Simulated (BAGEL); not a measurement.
# SiH2Cl2 (SMILES [H][Si]([H])(Cl)Cl) at HF/STO-3G (density fitting with qzvpp-jkfit)

What is the vertical electron affinity of SiH2Cl2 at HF/STO-3G (density fitting with qzvpp-jkfit)? 

Program for the calculation: BAGEL 1.2.2.

## (1) The system as given

The species is SiH2Cl2 (5 atoms), meant as a singlet with charge 0. As SMILES, `[H][Si]([H])(Cl)Cl`. Geometry: relaxed at GFN2-xTB.

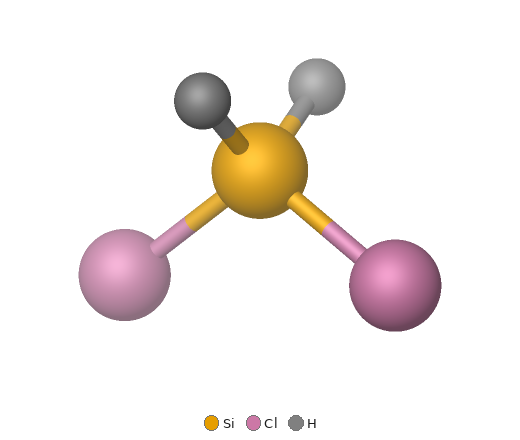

Viewed from a chosen angle; silicon amber, chlorine pink, hydrogen grey.

## (2) A single-point energy at HF/STO-3G (density fitting with qzvpp-jkfit)

Input file job.json:

```json
{ "bagel" : [

{
  "title" : "molecule",
  "basis" : "sto-3g",
  "df_basis" : "qzvpp-jkfit",
  "angstrom" : true,
  "geometry" : [
    { "atom" : "Si", "xyz" : [   -0.114410,    0.000100,   -0.080100 ] },
    { "atom" : "Cl", "xyz" : [   -0.106910,   -0.020950,    1.929170 ] },
    { "atom" : "Cl", "xyz" : [    1.776060,    0.014740,   -0.761640 ] },
    { "atom" : "H", "xyz" : [   -0.781060,    1.211900,   -0.531030 ] },
    { "atom" : "H", "xyz" : [   -0.773670,   -1.205780,   -0.556400 ] }
  ]
},
{
  "title" : "hf"
},
{
  "title" : "print",
  "file" : "orbitals.molden",
  "orbitals" : true
}

]}
```

The run is started by

```
$ BAGEL_NUM_THREADS=1 BAGEL job.json > job.out
```

The log of the run:

```text
* using 1 threads per process

  ===============================================================
  ===============================================================

  *** Geometry ***

  { "atom" : "Si", "xyz" : [     -0.216204,      0.000189,     -0.151367 ] },
  { "atom" : "Cl", "xyz" : [     -0.202031,     -0.039590,      3.645603 ] },
  { "atom" : "Cl", "xyz" : [      3.356267,      0.027855,     -1.439291 ] },
  { "atom" : "H", "xyz" : [     -1.475989,      2.290159,     -1.003501 ] },
  { "atom" : "H", "xyz" : [     -1.462024,     -2.278594,     -1.051444 ] },

  Number of auxiliary basis functions:      420

  Since a DF basis is specified, we compute 2- and 3-index integrals:
    o Being stored without compression. Storage requirement is 0.003 GB

  Number of basis functions:       29
  Number of electrons      :       50

    * METHOD: MOLECULE                             0.09

  *** RHF ***

  === Nuclear Repulsion ===
   195.0165139934

      * DIIS with orbital gradients will be used.

  === RHF iteration (sto-3g) ===
      0      -1195.96473179          0.01136426           0.01
      1      -1196.02590674          0.00172589           0.01
      2      -1196.02711640          0.00037507           0.01
      3      -1196.02722482          0.00004537           0.01
      4      -1196.02722668          0.00000545           0.01
      5      -1196.02722670          0.00000051           0.01
      6      -1196.02722670          0.00000011           0.01
      7      -1196.02722670          0.00000003           0.01
      8      -1196.02722670          0.00000000           0.01
    * SCF iteration converged.

    * Permanent dipole moment:
           (    0.931533,    -0.002419,     0.651782) a.u.

    * METHOD: HF                                   0.18

    * METHOD: PRINT                                0.00

  ===============================================================
```

Run time: 0.42 s. Hardware: 1 thread of Arm Neoverse V2, shared host.

## (3) The doublet anion, same level

Input file input.json:

```json
{ "bagel": [

{
  "title": "molecule",
  "basis": "sto-3g",
  "df_basis": "qzvpp-jkfit",
  "angstrom": "true",
  "geometry": [
    { "atom": "Si", "xyz": [      -0.114410,       0.000100,      -0.080100 ] },
    { "atom": "Cl", "xyz": [      -0.106910,      -0.020950,       1.929170 ] },
    { "atom": "Cl", "xyz": [       1.776060,       0.014740,      -0.761640 ] },
    { "atom": "H", "xyz": [      -0.781060,       1.211900,      -0.531030 ] },
    { "atom": "H", "xyz": [      -0.773670,      -1.205780,      -0.556400 ] }
  ]
},

{
  "title": "uhf",
  "charge": -1,
  "nopen": 1
},

{
  "title": "print",
  "file": "orbitals.molden",
  "orbitals": "true"
}

]}
```

The run is started by

```
$ BAGEL_NUM_THREADS=1 BAGEL input.json > input.out
```

The log of the run:

```text
* using 1 threads per process

  ===============================================================
  ===============================================================

  *** Geometry ***

  { "atom" : "Si", "xyz" : [     -0.216204,      0.000189,     -0.151367 ] },
  { "atom" : "Cl", "xyz" : [     -0.202031,     -0.039590,      3.645603 ] },
  { "atom" : "Cl", "xyz" : [      3.356267,      0.027855,     -1.439291 ] },
  { "atom" : "H", "xyz" : [     -1.475989,      2.290159,     -1.003501 ] },
  { "atom" : "H", "xyz" : [     -1.462024,     -2.278594,     -1.051444 ] },

  Number of auxiliary basis functions:      420

  Since a DF basis is specified, we compute 2- and 3-index integrals:
    o Being stored without compression. Storage requirement is 0.003 GB

  Number of basis functions:       29
  Number of electrons      :       50

    * METHOD: MOLECULE                             0.09

  *** Open-shell HF ***

  === Nuclear Repulsion ===
   195.0165139934

      * DIIS with orbital gradients will be used.

  === UHF iteration (sto-3g) ===
      0      -1195.70688978          0.01073544           0.03
      1      -1195.72769571          0.00200431           0.03
      2      -1195.73011579          0.00079544           0.03
      3      -1195.73130311          0.00031237           0.03
      4      -1195.73172808          0.00011820           0.03
      5      -1195.73183100          0.00003411           0.03
      6      -1195.73184341          0.00000983           0.03
      7      -1195.73184457          0.00000164           0.03
      8      -1195.73184463          0.00000066           0.03
      9      -1195.73184464          0.00000027           0.03
     10      -1195.73184464          0.00000016           0.03
     11      -1195.73184464          0.00000013           0.03
     12      -1195.73184464          0.00000004           0.03
     13      -1195.73184464          0.00000001           0.03
    * SCF iteration converged.

    * S^2 (UHF) is 0.7536

    * Permanent dipole moment:
           (    0.785750,    -0.003404,     0.546657) a.u.

    * METHOD: UHF                                  0.45

    * METHOD: PRINT                                0.00

  ===============================================================
```

Run time: 0.7 s. Hardware: 1 thread of Arm Neoverse V2, shared host.

## (4) Outcome

At HF/STO-3G (density fitting with qzvpp-jkfit):

```
                                         quantity           value
                    singlet SiH2Cl2: total energy  -1196.02723 Eh
                   singlet SiH2Cl2: dipole moment          2.89 D
                     singlet SiH2Cl2: HOMO energy       -10.75 eV
                     singlet SiH2Cl2: LUMO energy         8.53 eV
                   singlet SiH2Cl2: HOMO–LUMO gap        19.27 eV
                      doublet anion: total energy  -1195.73184 Eh
                              doublet anion: ⟨S²⟩           0.754
vertical electron affinity (to the doublet anion)       -8.038 eV
```

In words: The anion lies 8.04 eV (776 kJ/mol) above the neutral: the electron isn't bound at this level, and such a value depends on the basis. Without diffuse functions anions come out too high. Hartree–Fock misses the correlation that binds many anions. In a minimal basis such a difference can be off by several eV, whatever the method.
